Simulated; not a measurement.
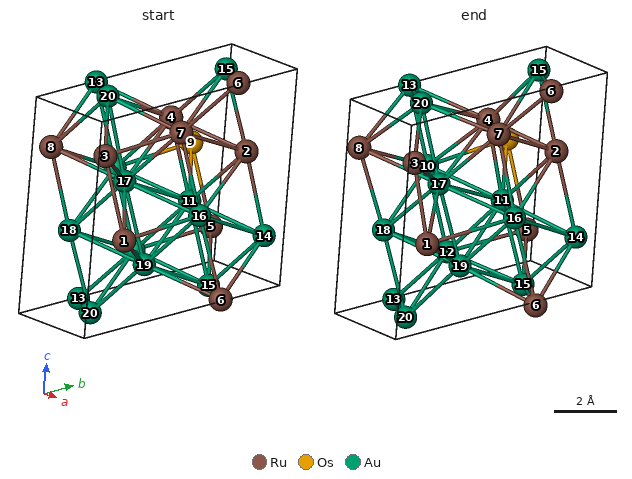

The structure of solid OsRu₈Au₁₁ (a generated structure, set up in P1) (coarse preliminary run) before (left) and after (right) a relaxation, at one scale.

The picture is a ball-and-stick view of the cell of the calculation, seen slightly off an axis.

Case: elements placed on the hcp lattice with unlike neighbours.

Level of theory: DFT r2SCAN, scalar-relativistic, plane waves, PAW. Set-up: plane-wave cutoff 500 eV; k-point mesh 2 × 2 × 2; occupations gaussian; smearing width 0.1 eV; mesh shifted by (0.5, 0.5, 0.5); no spin polarisation; cell and atoms relaxed; force threshold 0.04 eV/Å; at most 50 steps.

**What changed between the two?**

Ru1 moves most relative to the cell: 0.30 Å roughly along [1 −3 0]. By element the largest moves are Ru 0.30 Å, Os 0.19 Å, Au 0.14 Å. The drawn cell changes as follows: a 6.734 → 6.610 Å (−1.8 %), b 6.734 → 6.777 Å (+0.6 %), c 7.556 → 7.452 Å (−1.4 %), α 76.1° → 76.9°, β 76.1° → 77.0°, γ 85.5° → 87.6°; the volume changes by −1.8 %. Near-neighbour distances that change, for instance: Ru1–Au16 2.820 → 3.215 Å, Ru3–Ru7 2.799 → 3.159 Å, Ru6–Ru8 2.851 → 2.511 Å, Ru6–Os9 2.872 → 2.537 Å. The space group stays P1 (No. 1). After 6 accepted moves (7 points after the start) the energy has fallen by 118 meV per atom. Largest force component: 2.2 eV/Å at the start, 0.017 eV/Å at the end. Pressure: −6.89 GPa at the start and 0.00 GPa at the end. At 1 point the geometry stayed and the basis and grid were re-selected for the new cell (energy shift of 0.1 meV per atom at most each time).

Limits of the set-up: the k-point mesh may be coarse for a cell with partly filled bands.

The r2SCAN cell relaxation behind this (20 atoms in its input) took 1.7 min of wall time on 4 threads of AMD EPYC 9R45 (Zen 5), with a peak memory of 2.4 GiB. Launch command: `dft run input.yaml --threads 4 --pin off --max-ram 9216MiB --backend cpu --events-out ev --progress --plain --runs-dir out`. The host was shared with other jobs. The program was a development build.
